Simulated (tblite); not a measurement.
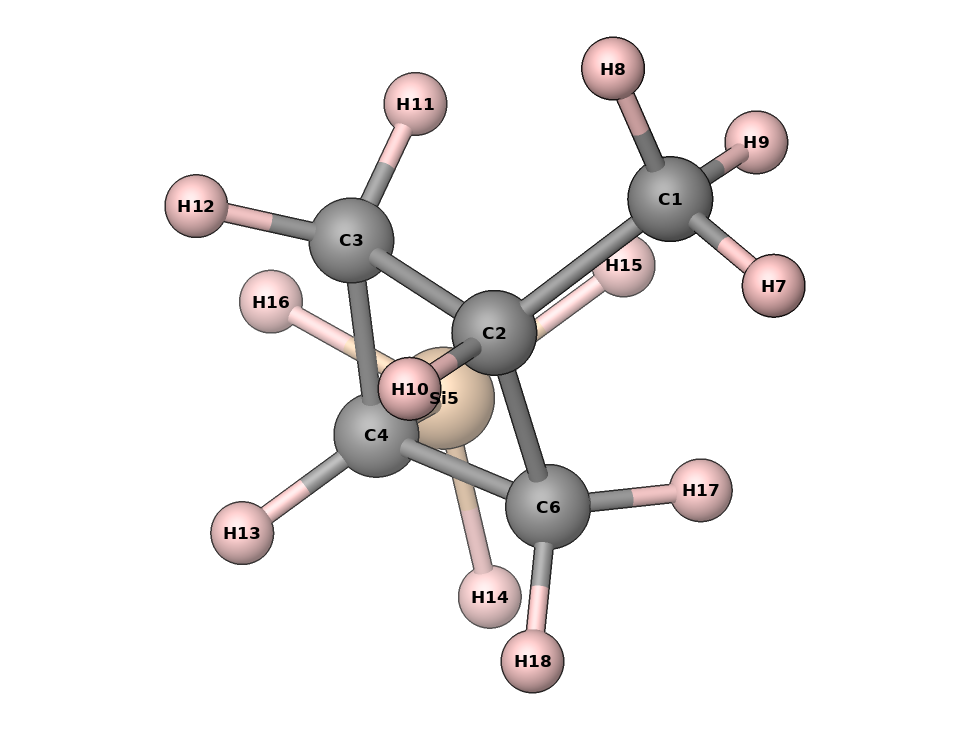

Si5 lies behind C4. The molecule seen a little off the C4–Si5 bond, C4 in front. Atoms fade into the background with distance from the viewer. The computed structure is the end point of a GFN2-xTB optimisation. A GFN2-xTB frequency run at this geometry shows a minimum.

What is the torsion angle C3–C4–Si5–H14? The sign is positive where the front bond must turn clockwise to cover the back bond.

Answer. 172°, antiperiplanar (anti). The bonds about C4–Si5 are staggered.

Run time: the GFN2-xTB harmonic vibrations run behind this (18 atoms in its input) took 0.54 s of wall time on one thread of Arm Neoverse V1, with a peak memory of 0.18 GiB. The host was shared with other jobs, which can slow a run.
